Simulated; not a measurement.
# linear Ag chain: one bond drawn out, part 2 of 4

Aim: how does the conductance of a linear Ag chain fall as one bond is opened?

DFT PBE, plane waves, PAW; relaxation of a chain's period (the session's first sound run).

So far. Step 2 (The relaxed wire): The cell's length comes to 2.653 Å with no moment.

## (3) The wire at its relaxed period

This step: DFT PBE, plane waves, PAW; channels and complex bands of a perfect chain.

At the relaxed period the Bloch states of the perfect chain are found at each energy: those that move forward count the open channels, and those that decay describe how a disturbance dies away inside the wire itself. An energy step of 0.035 eV is under the 0.039 eV that the program asks for its thermal average at 300 K.

The input, input.yaml:

```yaml
crystal:
  lattice:
    - [7.5, 0.0, 0.0]
    - [0.0, 7.5, 0.0]
    - [0.0, 0.0, 2.6531019507]
  atoms:
    - { symbol: Ag, position: [0.5, 0.5, 0.0] }
kpoints:
  mp_grid: { grid: [1, 1, 31] }
scf:
  occupations: { method: fermi_dirac, width: 0.05 }
hamiltonian:
  xc: pbe
output:
  transmission:
    e_range: [-2, 2]
    de: 0.035
    kmesh: [1, 1]
    reduced_basis: true
    leads: [[0, 0]]
```

The run is started by

```
$ dft run input.yaml --threads 4 --pin off --max-ram 8192MiB --backend cpu --events-out ev --progress --plain --runs-dir out
```

Numbers of over 12 decimals in the logs are rounded to 6 here.

Output:

```text
[...]
Crystal: 1 atoms, lattice volume = 149.237 Å³
Basis set: ecut = 420 eV, 3009 PW (Γ)
Bands: 14, of which v1, the nominal top of the filled ones, is band 10 counted from 1 (9 counted from 0)
Symmetry: 16 space group operations
[...]
k-points: 16 of 31
[...]
SCF iter   1: F=—  HF=-7589.215455 eV  |F-HF|=—  |Δ(HF+E_count)|=         —  Δρ=1.34e-3  dr2=2.99e-3  ethr=1.77e-3  ⟨swp⟩=5.1  Hψ=1117  notcnv=0
[...]
SCF iter   6: F=-7589.217812 eV  HF=-7589.217812 eV  |F-HF|=5.34e-10  |Δ(HF+E_count)|=   1.08e-7  Δρ=1.11e-6  dr2=1.60e-9  ethr=3.23e-10  ⟨swp⟩=2.9  Hψ=745  notcnv=0
SCF 1 converged in 6 iterations: F = -7589.217812 eV  dr2 = 1.60e-9
[...]
transmission: 4 of 24 steps passed
transmission: 8 of 24 steps passed
[...]
transmission: 24 of 24 steps passed
SCF converged after 6 iterations
Free energy (F): -7589.217812 eV
[...]
Internal energy: -7589.213889 eV  (E = F + TS)
E sigma→0 (E₀):  -7589.215850 eV
Entropy (-TS):   -0.003923 eV (-3.923 meV/atom)
Fermi energy:    -2.588345 eV
[...]
--- Band table (eV; the first three rows and the last of 16) ---
  k-point 0: bands = [... 6 lower, -5.4196, -4.5482, -4.5482, -3.7191, 0.7233, 0.7233, 2.0964, 3.2861]
  k-point 1: bands = [... 6 lower, -5.4164, -4.5714, -4.5714, -3.7028, 0.7575, 0.7575, 2.1176, 3.3075]
  k-point 2: bands = [... 6 lower, -5.4070, -4.6390, -4.6390, -3.6536, 0.8582, 0.8582, 2.1812, 3.3715]
  k-point 15: bands = [... 6 lower, -5.1014, -5.1009, -4.3548, 1.1918, 3.1656, 5.8015, 5.8015, 6.9879]
--- Transmission ---
  basis      : 497 plane waves across, 4 finite elements along
  points     : 1, standing for a mesh of 1 x 1
  filling    : by the input's occupations and mesh, since the crystals that have channels conduct as metals do. If one of these is a semiconductor, that mesh has misplaced its level
  energies   : 115 from -2.000000 to 1.990000 eV about the Fermi level, 0.035000 eV apart; the leads are filled to 0.000000 eV, and channels, transmission and decay are at -0.005000 eV
  crystal 0  : Ag1, at the sites [0, 0], period 2.6531 Å: whole cells are its period
    offset         : up to 0.0000 Å between an atom of the period and one for which it stands
    filled         : 29.0 meV over the level at which it is neutral
    channels       : 1.000000e0 a spin
    conductance    : 1.3774e14 S/m² at 300 K; may be off by some 0.0 % by where its bands' edges are placed, 0.0 % from the distance to neutral
```

Elapsed: 7.7 s, on 4 threads of Intel Xeon Platinum 8375C at 2.90GHz (Ice Lake), shared host; peak memory 0.56 GiB; 25 s of CPU time.

This step gave:

- energy at zero smearing: -7589.2159 eV
- channels at the energy nearest the Fermi level, one spin: 1
- conductance of the lead as this run defines it: 1.0000 G₀
- band gap: 0 eV

Table of open channels of the lead, one spin by energy, zero at the Fermi level:

| energy (eV) | open channels of the lead, one spin |
| --- | --- |
| -2.000 | 3 |
| -1.790 | 1 |
| -1.615 | 0 |
| -1.405 | 0 |
| -1.195 | 0 |
| -0.985 | 1 |
| -0.810 | 1 |
| -0.600 | 1 |
| -0.390 | 1 |
| -0.215 | 1 |
| -0.005 | 1 |
| 0.205 | 1 |
| 0.415 | 1 |
| 0.590 | 1 |
| 0.800 | 1 |
| 1.010 | 1 |
| 1.185 | 1 |
| 1.395 | 1 |
| 1.605 | 1 |
| 1.815 | 1 |

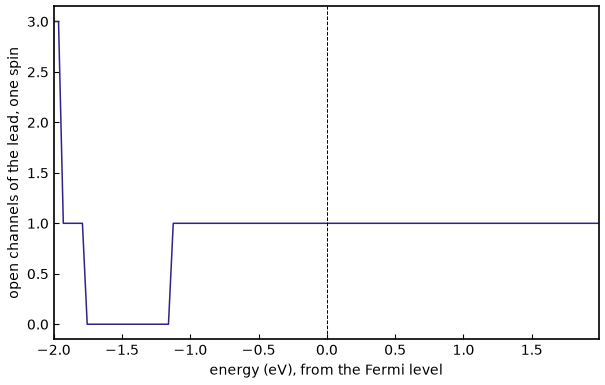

Open channels of the lead, one spin against energy.

The slowest values at each energy, most degenerate partners merged, listed up to 1.5 1/Å. The Im kz of the slowest decaying states by energy, zero at the Fermi level:

| energy (eV) | decay 1 (Å⁻¹) | decay 2 (Å⁻¹) | decay 3 (Å⁻¹) | decay 4 (Å⁻¹) |
| --- | --- | --- | --- | --- |
| -2.000 | 0.574 | 0.777 | 0.777 | 1.36 |
| -1.510 | 0.245 | 0.310 | 0.375 | 0.972 |
| -0.985 | 0.418 | 0.433 | 1.10 | 1.10 |
| -0.495 | 0.472 | 0.552 | 1.18 | 1.18 |
| -0.005 | 0.501 | 0.642 | 1.14 | 1.23 |
| 0.485 | 0.510 | 0.714 | 1.08 | 1.19 |
| 1.010 | 0.5 | 0.774 | 1.01 | 1.14 |
| 1.500 | 0.473 | 0.819 | 0.941 | 1.10 |

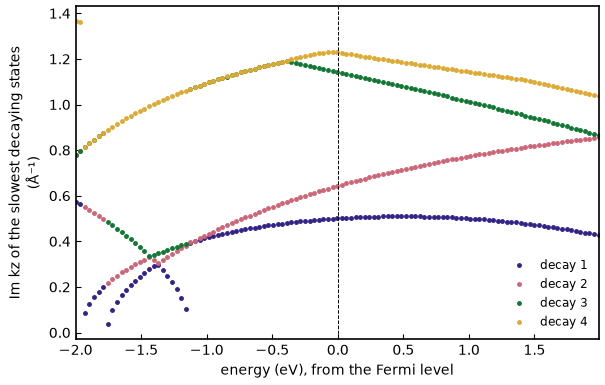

Im kz of the slowest decaying states against energy.

By hand: the program gives 1.3774 × 10^14 S/m² over the cell's cross-section of 56.25 Å² = 5.625 × 10^-19 m², so one cell conducts 7.748 × 10^-5 S. Divided by G0 = 2e²/h = 7.748 × 10^-5 S this is 1.000 G0, a resistance of 12.9 kΩ.

At the computed energy nearest the Fermi level there are 1 channel a spin, and the thermal average gives 1.000 G₀.

## (4) Transmission between the leads, stretch of the bond -0.2 Å

This step: DFT PBE, plane waves, PAW; transmission of a junction in a chain.

System of this step: linear Ag chain. The cell holds 12 atoms: 12 Ag. Cell: a = 7.500 Å, b = 7.500 Å, c = 31.637 Å, α = 90.0°, β = 90.0°, γ = 90.0°. Vacuum lies along a and b. The structure's axis is c.

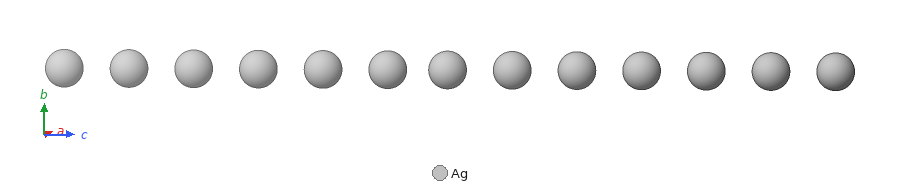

The cell of this step (silver light grey). Some periodic images of atoms are drawn too.

The cell is now read as a scatterer between two semi-infinite leads, named by two sites one period apart. The scattering states in its self-consistent potential are matched to the leads' states at each energy. One point across is taken, as for a wire in vacuum.

The input, input.yaml:

```yaml
crystal:
  lattice:
    - [7.5, 0.0, 0.0]
    - [0.0, 7.5, 0.0]
    - [0.0, 0.0, 31.6372234086]
  atoms:
    - { symbol: Ag, position: [0.5, 0.5, 0.0] }
    - { symbol: Ag, position: [0.5, 0.5, 0.083860139] }
    - { symbol: Ag, position: [0.5, 0.5, 0.167720278] }
    - { symbol: Ag, position: [0.5, 0.5, 0.251580417] }
    - { symbol: Ag, position: [0.5, 0.5, 0.335440556] }
    - { symbol: Ag, position: [0.5, 0.5, 0.419300695] }
    - { symbol: Ag, position: [0.5, 0.5, 0.496839166] }
    - { symbol: Ag, position: [0.5, 0.5, 0.580699305] }
    - { symbol: Ag, position: [0.5, 0.5, 0.664559444] }
    - { symbol: Ag, position: [0.5, 0.5, 0.748419583] }
    - { symbol: Ag, position: [0.5, 0.5, 0.832279722] }
    - { symbol: Ag, position: [0.5, 0.5, 0.916139861] }
kpoints:
  mp_grid: { grid: [1, 1, 4] }
scf:
  occupations: { method: fermi_dirac, width: 0.05 }
hamiltonian:
  xc: pbe
output:
  transmission:
    e_range: [-2, 2]
    de: 0.035
    kmesh: [1, 1]
    reduced_basis: true
    leads: [[11, 0]]
  dos: { projected: true, e_range: [-4, 3] }
  write_potential: true
  write_density: true
  volumetric_format: npy
```

Output:

```text
[...]
Crystal: 12 atoms, lattice volume = 1779.594 Å³
Basis set: ecut = 420 eV, 34769 PW (Γ)
Bands: 137, of which v1, the nominal top of the filled ones, is band 114 counted from 1 (113 counted from 0)
Symmetry: 16 space group operations
[...]
k-points: 3 of 4
[...]
SCF iter   1: F=—  HF=-91070.476216 eV  |F-HF|=—  |Δ(HF+E_count)|=         —  Δρ=1.36e-3  dr2=5.70e-2  ethr=1.77e-3  ⟨swp⟩=8.0  Hψ=1774  notcnv=0  defer=1
[...]
SCF iter   8: F=-91070.501747 eV  HF=-91070.501747 eV  |F-HF|=2.18e-8  |Δ(HF+E_count)|=   2.92e-7  Δρ=1.05e-6  dr2=3.17e-8  ethr=4.39e-11  ⟨swp⟩=11.7  Hψ=1429  notcnv=0
SCF 1 converged in 8 iterations: F = -91070.501747 eV  dr2 = 3.17e-8
[...]
transmission: 40 of 240 steps passed
transmission: 80 of 240 steps passed
[...]
transmission: 240 of 240 steps passed
WARN: The output density's exchange-correlation potential varies sharply where the density is thin. Do not read a vacuum level from v_tot or v_xc, or from such a field of the output density. On a cell that repeats whose density bears no net charge and no dipole along the vacuum's axis use v_es (v_loc + v_h of the components); under efield.dipole_correction with no amplitude use v_es + v_field, which holds any externa [...]
SCF converged after 8 iterations
Free energy (F): -91070.501747 eV
[...]
Internal energy: -91070.459452 eV  (E = F + TS)
E sigma→0 (E₀):  -91070.480599 eV
Entropy (-TS):   -0.042295 eV (-3.525 meV/atom)
Fermi energy:    -2.602757 eV
[...]
--- Band table (eV) ---
  k-point 0: bands = [... 110 lower, -3.5954, -3.2703, -3.2477, -2.6135, -2.5949, -1.5322, -1.5088, 0.0187, ... 19 higher]
  k-point 1: bands = [... 110 lower, -3.5449, -3.3711, -3.1280, -2.8028, -2.3785, -1.8375, -1.1729, -0.3969, ... 19 higher]
  k-point 2: bands = [... 110 lower, -3.4787, -3.4540, -2.9871, -2.9664, -2.1353, -2.1114, -0.8064, -0.7879, ... 19 higher]
--- Transmission ---
  basis      : 497 plane waves across, 40 finite elements along
  points     : 1, standing for a mesh of 1 x 1
[...]
crystal 0  : Ag1, at the sites [11, 0], period 2.6531 Å, over 31.84 Å; its Hamiltonian steps by up to 0.8 meV
[...]
filled         : 0.4 meV under the level at which it is neutral
    channels       : 1.000000e0 a spin
[...]
junction   : crystal 0 to crystal 0, -0.63 to 28.36 Å
    transmission   : 9.952342e-1 a spin
    error estimate : 1.132439e-4 a spin from the reduction of the transverse basis, at the most 1.070839e-3 at -2.000000 eV
    conductance    : 1.3709e14 S/m² at 300 K (1.3709e14 on every other energy)
    error estimate : 0.0 % from the energy spacing and 0.0 % from band edges of the leads and from resonances (wavevectors taken as independent; lower de), 0.0 % from the reduction of the transverse basis, 0.0 % from the steps of its leads' Hamiltonians or their offsets (lay more layers), 0.0 % from the distance to neutral
    resistance     : 3.4934e-5 Ω µm² beyond half of each lead's own
```

It took 40 s on 4 threads; peak memory 3.2 GiB.

This step gave:

| Quantity | Value |
| --- | --- |
| energy at zero smearing | -91070.4806 eV |
| transmission at the energy nearest the Fermi level, one spin | 0.9952 |
| step of the lead's Hamiltonian | 0.8 meV |
| conductance of the junction | 0.9953 G₀ |

Transmission, one spin against energy, zero at the Fermi level:

| energy (eV) | transmission, one spin |
| --- | --- |
| -2.0000 | 2.15 |
| -1.7550 | 0.386 |
| -1.5100 | 0 |
| -1.2650 | 0 |
| -0.9850 | 0.886 |
| -0.7400 | 0.972 |
| -0.4950 | 0.986 |
| -0.2500 | 0.993 |
| -0.0050 | 0.995 |
| 0.2400 | 0.995 |
| 0.4850 | 0.995 |
| 0.7650 | 0.996 |
| 1.0100 | 0.997 |
| 1.2550 | 0.998 |
| 1.5000 | 0.998 |
| 1.7450 | 0.999 |

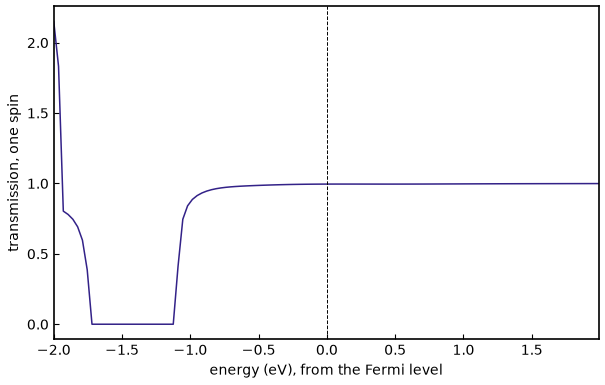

Transmission, one spin, plotted against energy.

Open channels of the lead, one spin against energy, zero at the Fermi level:

(Unchanged from step 3.)

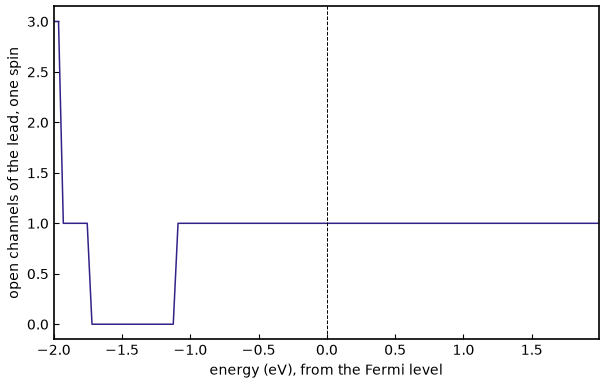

Open channels of the lead, one spin, plotted against energy.

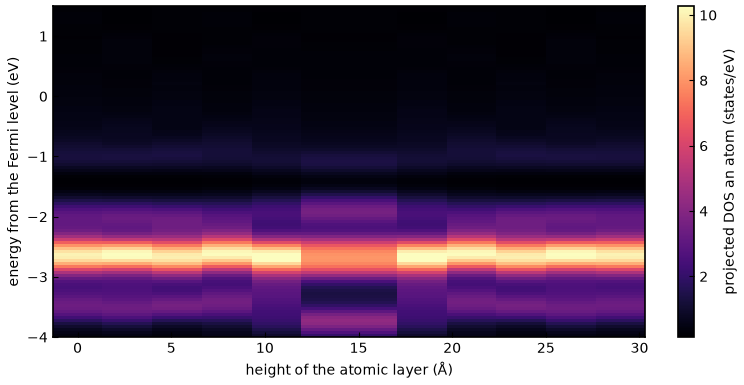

Projected DOS an atom over height of the atomic layer and energy from the Fermi level. Layers: Ag Ag Ag Ag Ag Ag Ag Ag Ag Ag Ag Ag (hydrogen named only where alone); broadened by a Gaussian of 0.15 eV, since few k-points sample the long cell.

By hand: the program gives 1.3709 × 10^14 S/m² over the cell's cross-section of 56.25 Å² = 5.625 × 10^-19 m², so one cell conducts 7.711 × 10^-5 S. Divided by G0 = 2e²/h = 7.748 × 10^-5 S this is 0.995 G0, a resistance of 13.0 kΩ.

The conductance is 0.995 G₀, with 1 channel a spin open in the lead. The lead's Hamiltonian steps by 0.8 meV, which the program lets pass, though it counts in the error estimate.

## (5) Transmission between the leads, stretch of the bond 0.3 Å

The bond is now opened by 0.3 Å, the other bonds kept.

The cell differs from the one that the last finished run ended in (c 31.637 → 32.137 Å).

input.yaml, the sections that differ from step 4:

```yaml
crystal:
  lattice:
    - [7.5, 0.0, 0.0]
    - [0.0, 7.5, 0.0]
    - [0.0, 0.0, 32.1372234086]
  atoms:
    - { symbol: Ag, position: [0.5, 0.5, 0.0] }
    - { symbol: Ag, position: [0.5, 0.5, 0.082555419] }
    - { symbol: Ag, position: [0.5, 0.5, 0.165110838] }
    - { symbol: Ag, position: [0.5, 0.5, 0.247666258] }
    - { symbol: Ag, position: [0.5, 0.5, 0.330221677] }
    - { symbol: Ag, position: [0.5, 0.5, 0.412777096] }
    - { symbol: Ag, position: [0.5, 0.5, 0.504667485] }
    - { symbol: Ag, position: [0.5, 0.5, 0.587222904] }
    - { symbol: Ag, position: [0.5, 0.5, 0.669778323] }
    - { symbol: Ag, position: [0.5, 0.5, 0.752333742] }
    - { symbol: Ag, position: [0.5, 0.5, 0.834889162] }
    - { symbol: Ag, position: [0.5, 0.5, 0.917444581] }
# kpoints, scf, hamiltonian, output: as in step 4
```

Output:

```text
[...]
Crystal: 12 atoms, lattice volume = 1807.719 Å³
Basis set: ecut = 420 eV, 35435 PW (Γ)
Bands: 137, of which v1, the nominal top of the filled ones, is band 114 counted from 1 (113 counted from 0)
Symmetry: 16 space group operations
[...]
k-points: 3 of 4
[...]
SCF iter   1: F=—  HF=-91070.484339 eV  |F-HF|=—  |Δ(HF+E_count)|=         —  Δρ=1.27e-3  dr2=4.40e-2  ethr=1.77e-3  ⟨swp⟩=7.7  Hψ=1726  notcnv=0  defer=1
[...]
SCF iter   8: F=-91070.507739 eV  HF=-91070.507739 eV  |F-HF|=5.21e-9  |Δ(HF+E_count)|=   1.53e-7  Δρ=6.95e-7  dr2=1.33e-8  ethr=4.39e-11  ⟨swp⟩=4.0  Hψ=1088  notcnv=0
SCF 1 converged in 8 iterations: F = -91070.507739 eV  dr2 = 1.33e-8
[...]
transmission: 41 of 246 steps passed
transmission: 82 of 246 steps passed
[...]
transmission: 246 of 246 steps passed
[...]
SCF converged after 8 iterations
Free energy (F): -91070.507739 eV
[...]
Internal energy: -91070.465087 eV  (E = F + TS)
E sigma→0 (E₀):  -91070.486413 eV
Entropy (-TS):   -0.042652 eV (-3.554 meV/atom)
Fermi energy:    -2.631627 eV
[...]
--- Band table (eV) ---
  k-point 0: bands = [... 110 lower, -3.5941, -3.2856, -3.2530, -2.6503, -2.6162, -1.6077, -1.5571, -0.1009, ... 19 higher]
  k-point 1: bands = [... 110 lower, -3.5473, -3.3782, -3.1420, -2.8260, -2.4143, -1.8895, -1.2457, -0.4932, ... 19 higher]
  k-point 2: bands = [... 110 lower, -3.4870, -3.4546, -3.0119, -2.9781, -2.1903, -2.1429, -0.9047, -0.8587, ... 19 higher]
--- Transmission ---
  basis      : 497 plane waves across, 41 finite elements along
  points     : 1, standing for a mesh of 1 x 1
[...]
filled         : 3.4 meV over the level at which it is neutral
    channels       : 1.000000e0 a spin
[...]
junction   : crystal 0 to crystal 0, -0.63 to 28.86 Å
    transmission   : 9.831454e-1 a spin
[...]
conductance    : 1.3541e14 S/m² at 300 K (1.3541e14 on every other energy)
[...]
resistance     : 1.2527e-4 Ω µm² beyond half of each lead's own
```

It took 26 s on 4 threads; peak memory 3.3 GiB; 95 s of CPU time.

This step gave:

* energy at zero smearing: -91070.4864 eV
* transmission at the energy nearest the Fermi level, one spin: 0.9831
* step of the lead's Hamiltonian: 1.1 meV
* conductance of the junction: 0.9831 G₀

Table of transmission, one spin by energy, zero at the Fermi level:

| energy (eV) | transmission, one spin |
| --- | --- |
| -2.000 | 1.64 |
| -1.510 | 0 |
| -0.985 | 0.801 |
| -0.495 | 0.964 |
| -0.005 | 0.983 |
| 0.485 | 0.980 |
| 1.010 | 0.984 |
| 1.500 | 0.989 |

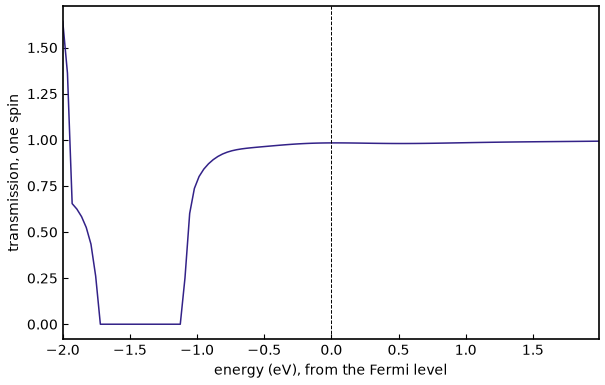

Transmission, one spin against energy.

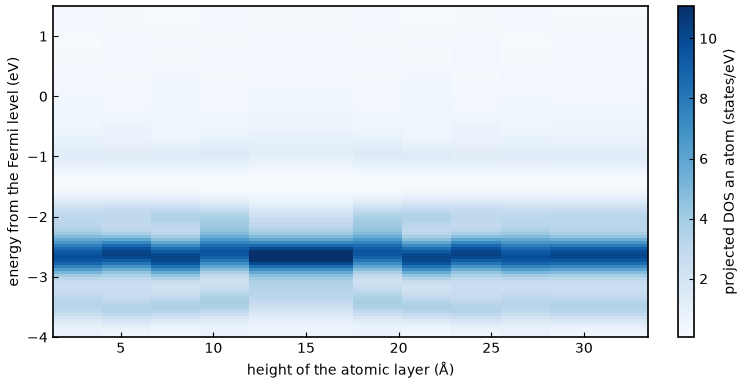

Projected DOS an atom over height of the atomic layer and energy from the Fermi level. Layers: Ag Ag Ag Ag Ag Ag Ag Ag Ag Ag Ag Ag (hydrogen named only where alone); broadened by a Gaussian of 0.15 eV, since few k-points sample the long cell.

The conductance is 0.983 G₀, with 1 channel a spin open in the lead. The conductance is 0.99 times that of the last run that gave one. The lead's Hamiltonian steps by 1.1 meV, which the program lets pass, though it counts in the error estimate.

(Part 2 of 4 ends here.)

[Logs are printed without paths, hosts, clocks, repeated set-up lines and the standing remarks that a program may print on its own settings, such as how far it seeks lower states.]

[Hosts, paths, dates, database ids (printed as entryN), source tags and the programs' standing remarks are cut or masked in the printed files.]
